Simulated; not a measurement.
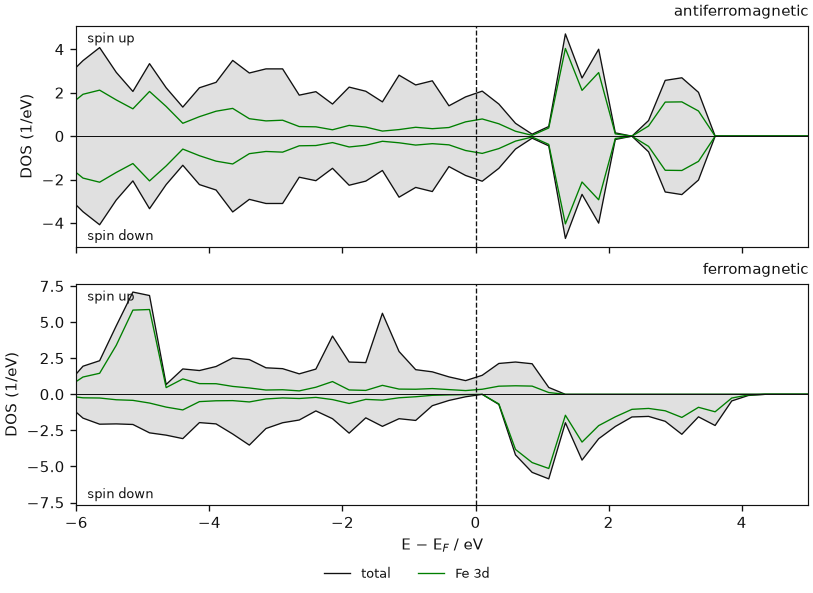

Spin-resolved densities of states of FeO₂, space group P4_2/mnm, 6 atoms in the cell, a structure borrowed from another compound, in two magnetic states on the same cell (spin down negative; each from its own Fermi level). Level of theory: DFT with r2SCAN, PAW plane waves, spin-polarised, 5×5×8 k mesh, 500 eV cutoff, Fermi-Dirac smearing of 0.1 eV.

How does the magnetic order change the electronic structure?

Answer. Antiferromagnetic: net moment 0.0 μB, local moments 7.6 μB in all, metal; ferromagnetic: net moment 8.0 μB, local moments 8.1 μB in all, half-metal.

Which of these states is lowest in energy?

Answer. The ferromagnetic one; the antiferromagnetic state lies 17 meV an atom higher. Other orders weren't compared here.

The structure was built from a prototype or by substitution, so it need not be a known phase.

Run times: of two timed runs behind this (inputs of 6 atoms), the shorter needed 99 s of wall time and the longer 1.8 min, on one thread (processor not recorded). The program was a development build.
